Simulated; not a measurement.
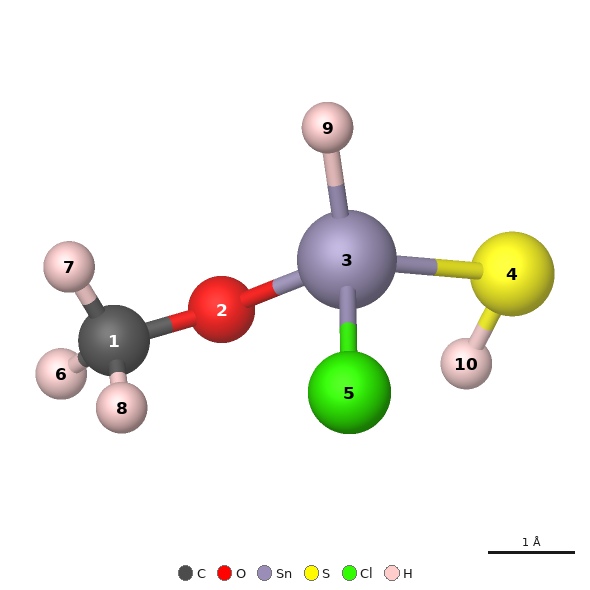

The view is orthographic, and the bar gives the scale. Computed geometry: PBE0-D4/def2-TZVP optimisation. No frequency run is at hand to confirm it as a minimum.

Reconstruct the coordinates (Å) as seen: x to the right, y up, z towards the viewer, origin at the mean of the atomic positions.

```xyz
10
CH5ClOSSn
C   -1.69  -0.34  -0.19
O   -0.44   0.02  -0.74
Sn   1.02   0.60   0.42
S    2.95   0.44  -0.95
Cl   1.05  -0.94   2.16
H   -2.30  -0.72  -1.01
H   -2.21   0.52   0.25
H   -1.60  -1.12   0.57
H    0.80   2.14   1.11
H    2.41  -0.61  -1.61
```

Cost: the PBE0-D4/def2-TZVP relaxation behind this took 37 s of wall time on one NVIDIA H100 GPU, with 2 threads of AMD EPYC 7R13. Shared host and GPU; development build.
